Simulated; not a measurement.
# SnP4: one candidate of a structure search, part 2 of 2

The task: take a trial cell of SnP4 to zero force and stress.

DFT PBE, scalar-relativistic, plane waves, PAW. Earlier steps stand in the parts before.

## 4. Full relaxation

The end of the coarse run is made exact in the group found at a tolerance of 0.06 Å and reduced to its primitive cell.

The input, input.yaml:

```yaml
crystal:
  lattice:
    - [4.9619944595, 0.0, 0.0]
    - [0.0, 4.9619944595, 0.0]
    - [0.0, 0.0, 4.9619944595]
  atoms:
    - { symbol: Sn, position: [0.0, 0.0, 0.0] }
    - { symbol: P, position: [0.5, 0.5, 0.5] }
    - { symbol: P, position: [0.5, 0.0, 0.0] }
    - { symbol: P, position: [0.0, 0.5, 0.0] }
    - { symbol: P, position: [0.0, 0.0, 0.5] }
basis:
  ecutwfc: 420
kpoints:
  mp_grid: { grid: [8, 8, 8] }
hamiltonian:
  xc: pbe
scf:
  occupations: { method: gaussian, width: 0.1 }
output:
  forces: true
  stress: true
  eigenvalues: true
  write_density: true
  write_potential: true
  elf: true
  volumetric_format: npy
relax:
  adjacent_minimum: "off"
  f_tol: 0.01
  max_steps: 80
  cell: { stress_tol: 0.05 }
```

Command:

```
$ dft run input.yaml --threads 1 --pin off --max-ram 2560MiB --backend cpu --events-out ev --progress --plain --runs-dir out
```

The log of the run:

```text
Warning: RAYON_NUM_THREADS=1 ignored (pool sized by the plan → 1); use --threads N
Engine: dft, x86_64-unknown-linux-gnu
Pseudopotentials: kind: paw
Pseudopotential: Sn, paw, valence charge 14, recommended cutoff 420 eV (normal), Sn.paw
Pseudopotential: P, paw, valence charge 5, recommended cutoff 420 eV (normal), P.paw
Functional definition: PBE
  parameter kappa = 0.804
  parameter beta = 0.06672455060314922
  exchange = pbe_x(kappa = kappa, mu = beta*pi^2/3)
  correlation = pbe_c(beta = beta)
Crystal: 5 atoms, lattice volume = 122.171 Å³
Basis set: ecut = 420 eV, 2373 PW (Γ), exchange–correlation on 72×72×72 points (8 copies of the dense FFT grid, shifted against one another)
Bands: 22, of which v1, the nominal top of the filled ones, is band 17 counted from 1 (16 counted from 0)
Symmetry: 48 space group operations
Space group: Pm-3m (ITA 221), of the structure as read, at distance tolerance 5.0e-5 Å
k-points: 35 of 512
Non-local potential: Sn, projectors of the file, l = 0: 2, l = 1: 2, l = 2: 2, l = 3: 2
Non-local potential: P, projectors of the file, l = 0: 2, l = 1: 2, l = 2: 2
PAW form: soft (Blöchl's): semilocal exchange-correlation on the pseudo side does not see the compensation charge
PAW one-centre angular grid: Sn, 590 points (default); XC on 64 Gauss nodes
PAW one-centre angular grid: P, 110 points (default); XC on 64 Gauss nodes
Initial density: superposition of atomic densities (neutral atoms: chi_scale 0, normalization atom), corrected by the library's trained network
Initial wavefunctions: pseudopotential atomic-orbital guess
Functional: x = pbe(κ = 0.804, μ = 0.2195149727645171), c = pbe(β = 0.06672455060314922)
SCF iter   1: F=—  HF=-9039.262661 eV  |F-HF|=—  |Δ(HF+E_count)|=         —  Δρ=2.25e-3  dr2=2.26e-2  ethr=1.77e-3  ⟨swp⟩=9.4  Hψ=4847  notcnv=0
preconditioner: auto → Kerker (q_TF=auto, 2.204 Å⁻¹)  [metal: Δε(μ)=0.041 eV  Ē_g=6.188 eV  σ=0.100 eV  W_gap=0.23  n_scr=26 (ndim 8)  ℏωp=16.5 eV  f_vac=0.000  D(μ)=5.24/eV (n_scr^D=32)]
SCF iter   2: F=—  HF=-9039.260129 eV  |F-HF|=—  |Δ(HF+E_count)|=   2.53e-3  Δρ=1.45e-3  dr2=1.01e-2  ethr=6.66e-5  ⟨swp⟩=2.2  Hψ=1393  notcnv=0
SCF iter   3: F=—  HF=-9039.258746 eV  |F-HF|=—  |Δ(HF+E_count)|=   1.38e-3  Δρ=4.31e-4  dr2=2.58e-4  ethr=2.98e-5  ⟨swp⟩=2.2  Hψ=1156  notcnv=0
SCF iter   4: F=—  HF=-9039.258661 eV  |F-HF|=—  |Δ(HF+E_count)|=   8.53e-5  Δρ=1.69e-4  dr2=5.77e-5  ethr=7.58e-7  ⟨swp⟩=2.0  Hψ=1365  notcnv=0
SCF iter   5: F=—  HF=-9039.258640 eV  |F-HF|=—  |Δ(HF+E_count)|=   2.10e-5  Δρ=3.34e-5  dr2=3.15e-6  ethr=1.70e-7  ⟨swp⟩=2.4  Hψ=1348  notcnv=0
SCF iter   6: F=—  HF=-9039.258639 eV  |F-HF|=—  |Δ(HF+E_count)|=   6.72e-7  Δρ=1.67e-5  dr2=4.65e-7  ethr=9.28e-9  ⟨swp⟩=2.3  Hψ=1201  notcnv=0
SCF iter   7: F=-9039.258639 eV  HF=-9039.258639 eV  |F-HF|=1.91e-8  |Δ(HF+E_count)|=   3.47e-8  Δρ=3.80e-6  dr2=4.35e-8  ethr=2.94e-10  ⟨swp⟩=14.5  Hψ=6872  notcnv=0
SCF 1 converged in 7 iterations: F = -9039.258639 eV  dr2 = 4.35e-8
relax step   1: F+E_penalty+E_count = -9039.25863931 eV  Δ(F+E_penalty+E_count) = +0.000e0 eV  max|allowed force component| = 5.999e-30 eV/Å  Δτ_max = 0.0000 Å  P = +0.584 GPa  Ω = 122.171 Å³  (7 SCF iters, dr2 threshold 1.00e-7 eV, accepted)
Crystal: 5 atoms, lattice volume = 123.370 Å³
Basis set: ecut = 420 eV, 2469 PW (Γ), exchange–correlation on 72×72×72 points (8 copies of the dense FFT grid, shifted against one another)
Initial density: handed on by an earlier stage of this run
Initial wavefunctions: those handed on with the density
iter 1 solved again at ethr=5.06e-6 eV; its pass at ethr=3.10e-3 eV (dr2=1.72e-3 eV) is discarded
SCF iter   1: F=—  HF=-9039.260881 eV  |F-HF|=—  |Δ(HF+E_count)|=         —  Δρ=6.49e-4  dr2=1.74e-3  ethr=5.06e-6  ⟨swp⟩=2.0  Hψ=4909  notcnv=0
preconditioner: auto → Kerker (q_TF=auto, 2.201 Å⁻¹)  [metal: Δε(μ)=0.021 eV  Ē_g=6.135 eV  σ=0.100 eV  W_gap=0.12  n_scr=26 (ndim 8)  ℏωp=16.4 eV  f_vac=0.000  D(μ)=5.28/eV (n_scr^D=32)]
SCF iter   2: F=—  HF=-9039.260746 eV  |F-HF|=—  |Δ(HF+E_count)|=   1.36e-4  Δρ=3.87e-4  dr2=6.18e-4  ethr=5.06e-6  ⟨swp⟩=1.0  Hψ=770  notcnv=0
SCF iter   3: F=—  HF=-9039.260670 eV  |F-HF|=—  |Δ(HF+E_count)|=   7.58e-5  Δρ=3.79e-5  dr2=4.00e-6  ethr=1.82e-6  ⟨swp⟩=1.0  Hψ=770  notcnv=0
SCF iter   4: F=—  HF=-9039.260652 eV  |F-HF|=—  |Δ(HF+E_count)|=   1.76e-5  Δρ=1.77e-5  dr2=4.35e-7  ethr=1.18e-8  ⟨swp⟩=3.3  Hψ=1592  notcnv=0
iter 5 did not close the SCF: its close was put off for the readings that it lacked (scf_convergence_deferred on its scf_iter line)
SCF iter   5: F=-9039.260652 eV  HF=-9039.260652 eV  |F-HF|=1.07e-8  |Δ(HF+E_count)|=   5.44e-8  Δρ=5.20e-6  dr2=6.78e-8  ethr=1.28e-9  ⟨swp⟩=2.4  Hψ=1374  notcnv=0
SCF iter   6: F=-9039.260652 eV  HF=-9039.260652 eV  |F-HF|=2.22e-9  |Δ(HF+E_count)|=   2.19e-8  Δρ=1.38e-6  dr2=4.80e-9  ethr=1.99e-10  ⟨swp⟩=11.2  Hψ=6695  notcnv=0
SCF 2 converged in 6 iterations: F = -9039.260652 eV  dr2 = 4.80e-9
relax step   2: F+E_penalty+E_count = -9039.26065222 eV  Δ(F+E_penalty+E_count) = -2.013e-3 eV  max|allowed force component| = 9.165e-31 eV/Å  Δτ_max = 0.0000 Å  P = +0.038 GPa  Ω = 123.370 Å³  energy of the carried Pulay correction = -2.958e-4 eV  (6 SCF iters, dr2 threshold 5.00e-7 eV, accepted)
Initial wavefunctions: pseudopotential atomic-orbital guess (no wavefunctions were taken with the density)
iter 1 solved again at ethr=7.54e-7 eV; its pass at ethr=3.10e-3 eV (dr2=2.56e-4 eV) is discarded
SCF iter   1: F=—  HF=-9039.260976 eV  |F-HF|=—  |Δ(HF+E_count)|=         —  Δρ=9.98e-6  dr2=2.72e-8  ethr=7.54e-7  ⟨swp⟩=4.3  Hψ=7239  notcnv=0
eigensolver tolerance schedule: the retry pair's looser diagonalisation over-reported the residual by 9437.80 of it (diagonalisation noise at an unbounded share of the residual, at the tolerance the schedule requests for it); recorded, not acted on — ethr = c·dr2/N_el stays at c = 1.0e-1
preconditioner: auto → Kerker (q_TF=auto, 2.201 Å⁻¹)  [metal: Δε(μ)=0.027 eV  Ē_g=6.138 eV  σ=0.100 eV  W_gap=0.15  n_scr=26 (ndim 8)  ℏωp=16.4 eV  f_vac=0.000  D(μ)=5.28/eV (n_scr^D=32)]
SCF iter   2: F=—  HF=-9039.260959 eV  |F-HF|=—  |Δ(HF+E_count)|=   1.70e-5  Δρ=5.13e-6  dr2=5.66e-9  ethr=7.99e-11  ⟨swp⟩=4.2  Hψ=2156  notcnv=0
SCF iter   3: F=—  HF=-9039.260959 eV  |F-HF|=—  |Δ(HF+E_count)|=   8.99e-8  Δρ=1.74e-6  dr2=1.39e-9  ethr=1.66e-11  ⟨swp⟩=2.7  Hψ=1263  notcnv=0
SCF iter   4: F=—  HF=-9039.260959 eV  |F-HF|=—  |Δ(HF+E_count)|=   8.89e-9  Δρ=2.97e-7  dr2=1.62e-10  ethr=4.09e-12  ⟨swp⟩=2.0  Hψ=1187  notcnv=0
iter 5 did not close the SCF: its close was put off for the readings that it lacked (scf_convergence_deferred on its scf_iter line)
SCF iter   5: F=-9039.260959 eV  HF=-9039.260959 eV  |F-HF|=0.00e0  |Δ(HF+E_count)|=  2.47e-10  Δρ=5.23e-8  dr2=6.66e-12  ethr=1.00e-12  ⟨swp⟩=2.2  Hψ=1016  notcnv=0
SCF iter   6: F=-9039.260959 eV  HF=-9039.260959 eV  |F-HF|=0.00e0  |Δ(HF+E_count)|=  3.64e-12  Δρ=1.31e-8  dr2=4.25e-13  ethr=1.00e-12  ⟨swp⟩=8.3  Hψ=4796  notcnv=0
SCF 3 converged in 6 iterations: F = -9039.260959 eV  dr2 = 4.25e-13
relax step   3: F+E_penalty+E_count = -9039.26095894 eV  Δ(F+E_penalty+E_count) = -3.067e-4 eV  max|allowed force component| = 1.157e-30 eV/Å  Δτ_max = 0.0000 Å  P = +0.040 GPa  Ω = 123.370 Å³  stress off target by 3.96e-2 GPa  SCF on the basis re-selected at this cell (its energy is not comparable with the rows above)  (6 SCF iters)
basis re-selected at this cell: Δ(F+E_penalty+E_count) = -3.067e-4 eV, ΔP = +0.002 GPa vs the last step (what re-selecting the basis moved, of the pressure what is left beyond the Pulay correction that the steps carried, after the strain that the cell walked since its last selection, with what the two solves' SCF thresholds leave and, on support functions, any second-order correction that the steps lacked; it is no measure of the basis error at this ecutwfc). This SCF's stress stands 3.96e-2 GPa from its target on what of the cell is left free (relax.cell.stress_tol is 5.00e-2 GPa) and its largest allowed force component is 1.16e-30 eV/Å (relax.f_tol is 1.00e-2 eV/Å): within both
SCF converged after 6 iterations
Free energy (F): -9039.260959 eV
Harris-Foulkes:  -9039.260959 eV  (|F-HF|=0.00e0)
Internal energy: -9039.234543 eV  (E = F + TS)
E sigma→0 (E₀):  -9039.247751 eV
Entropy (-TS):   -0.026416 eV (-5.283 meV/atom)
Fermi energy:    5.577888 eV
--- Per-component energies (eV) ---
  E_band       = -146.089561
  E_kinetic    = 451.489440
  E_local      = -1759.306597  (includes V_loc(G=0)·N_el)
  E_nonlocal   = 104.760947
  E_hartree    = 886.510177
  E_xc         = -617.201979
  E_vxc        = -324.678289  (∫ρ·V_xc dr)
  E_paw        = -6417.450954  (= ΣΔE_a)
  E_vpaw       = -391.375442  (= ΣTr[D̂ρ^β])
  E_aug_tail   = 0.000013  (compensation charges beyond the density's cutoff)
  E_ewald      = -1688.035589
  E_smearing   = -0.026416  (= −TS)
  E_closure    = -0.000000  (closes the sum)
  Σ components = -9039.260959   (vs F -9039.260959, Δ=0.00e0)
--- Forces (eV/Å), atoms counted from 1 ---
  atom   1  Sn     0.00000000     0.00000000    -0.00000000
  atom   2  P      0.00000000     0.00000000     0.00000000
  atom   3  P     -0.00000000    -0.00000000     0.00000000
  atom   4  P     -0.00000000     0.00000000    -0.00000000
  atom   5  P      0.00000000    -0.00000000     0.00000000
  max |Σ_I F_I| component: 2.10e-30 eV/Å
--- Stress (GPa, compression-positive) ---
        0.039647       0.000000      -0.000000
        0.000000       0.039647      -0.000000
        0.000000      -0.000000       0.039647
  P = ⅓ Tr σ = 0.0396 GPa (0.396 kbar)
--- Band table (eV; the first three rows and the last of 35) ---
  k-point 0: bands = ["-16.0992", "-16.0992", "-15.9263", "-15.9263", "-15.9263", "-7.1650", "-3.2859", "-3.0345", "-3.0345", "0.4906", "0.4906", "0.4906", "3.3679", "4.4213", "4.4213", "4.4213", "5.4941", "5.4941", "5.4941", "7.3709", "7.3709", "7.3709"]
  k-point 1: bands = ["-16.0992", "-16.0967", "-15.9265", "-15.9265", "-15.9263", "-7.0967", "-3.4237", "-3.1825", "-3.0273", "0.5378", "0.5378", "0.6900", "3.2027", "4.3540", "4.3540", "4.9304", "5.3768", "5.4210", "5.4210", "7.1255", "7.2605", "7.2605"]
  k-point 2: bands = ["-16.0991", "-16.0906", "-15.9269", "-15.9269", "-15.9262", "-6.9022", "-4.0376", "-3.1691", "-3.0095", "0.6621", "0.6621", "0.8996", "3.3370", "4.1115", "4.1115", "5.1230", "5.3857", "5.3857", "5.9201", "6.5719", "6.9791", "6.9791"]
  k-point 34: bands = ["-16.0728", "-16.0728", "-15.9289", "-15.9289", "-15.9289", "-4.4831", "-4.4831", "-4.4831", "-4.0325", "-3.4300", "1.9582", "1.9582", "1.9582", "5.7819", "5.7819", "6.9963", "6.9963", "6.9963", "7.0591", "7.0591", "7.0591", "8.7163"]
--- Relaxed structure (2 steps of the walk, 2 accepted, 1 SCFs on fresh bases) ---
  F+E_penalty+E_count = -9039.26095894 eV   max|allowed force component| = 1.157e-30 eV/Å   (the final SCF, on the basis selected at the relaxed cell)
  cell:  # Å, volume = 123.3704 Å³
    - [4.978176294974447, 1.925929944387236e-34, 6.419766481290786e-35]
    - [1.925929944387236e-34, 4.978176294974447, -3.209883240645393e-35]
    - [6.419766481290786e-35, 3.209883240645393e-35, 4.978176294974447]
  atoms:
    - { symbol: Sn, position: [5.498596938827526e-36, 2.0215429922160035e-38, -6.671091874312807e-37] }
    - { symbol: P, position: [0.5, 0.5, 0.5] }
    - { symbol: P, position: [0.5, -8.086171968864266e-38, 5.4581660789832055e-37] }
    - { symbol: P, position: [-9.703406362636851e-37, 0.5, 5.4581660789832055e-37] }
    - { symbol: P, position: [-9.703406362636818e-37, 4.245240283653599e-37, 0.5] }
```

Run time: 51 s. Hardware: 1 thread of Intel Xeon at 2.50GHz (Skylake/Cascade Lake), shared host; peak memory 0.44 GiB.

Step by step:

```csv
step,E - E(step 1) (eV/cell),largest force component (eV/Å),pressure (GPa),volume (Å³)
1,0.0000,0.0000,0.58,122.17
2,-0.0020,0.0000,0.04,123.37
3,-0.0023,0.0000,0.04,123.37
```

Step 1 is the start. Step 3 repeats the geometry before it on a plane-wave basis chosen anew for that cell, so its energy need not be comparable with the rows above.

|  | before | after | change |
| --- | --- | --- | --- |
| a (Å) | 4.962 | 4.978 | +0.3 % |
| b (Å) | 4.962 | 4.978 | +0.3 % |
| c (Å) | 4.962 | 4.978 | +0.3 % |
| volume (Å³/atom) | 24.43 | 24.67 | +1.0 % |
| shortest distance (Å) | 2.481 | 2.489 | +0.3 % |
| space group (0.01 Å) | Pm-3m | Pm-3m | same |

The run keeps the 48 symmetry operations of the start, so it could not have lowered the symmetry.

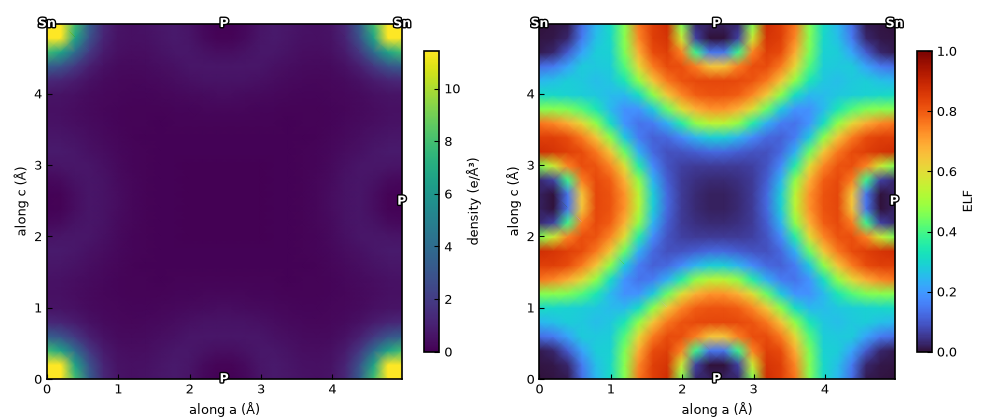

Density (left) and ELF (right) in a lattice plane of the grid's cell (edges 4.98 and 4.98 Å, at 0.000 of the third edge), which holds Sn and P. Only atoms in the plane are labelled; the density scale stops at 11.42 e/Å³. Both are smooth fields of the valence electrons: close to the nuclei they are not physical.

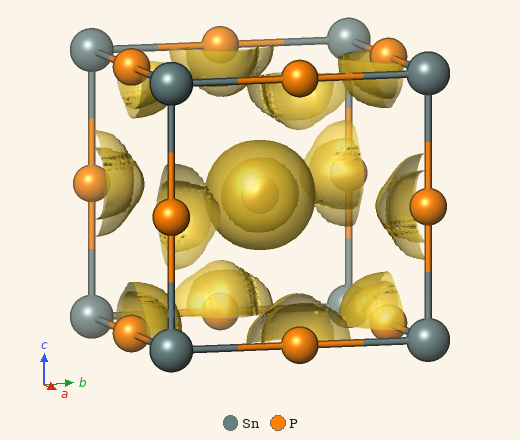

Surface of ELF = 0.82, drawn in one cell.

Outside the cores ELF peaks at 0.88 in the shell around P, 0.7 Å from P.

## 5. What came out

This closing draws on all 2 parts. Changes of volume or cell count from the first structure of part 1.

| quantity | value |
| --- | --- |
| symmetry at the end (tolerance 0.05 Å) | space group Pm-3m (No. 221) |
| conventional cell | a = 4.978 Å, b = 4.978 Å, c = 4.978 Å, α = 90.00°, β = 90.00°, γ = 90.00° |
| volume | 24.67 Å³/atom |
| energy over the elements, grey Sn, black P | +1.53 eV/atom |
| gap on the mesh | none (metal) |

In words: The space group Pm-3m (No. 221) is kept, and the volume per atom grows by 11.6 % from the first guess. With a positive formation energy it can't be a ground state. No finished test with a distortion of lower symmetry is shown, so the end may be a saddle point.
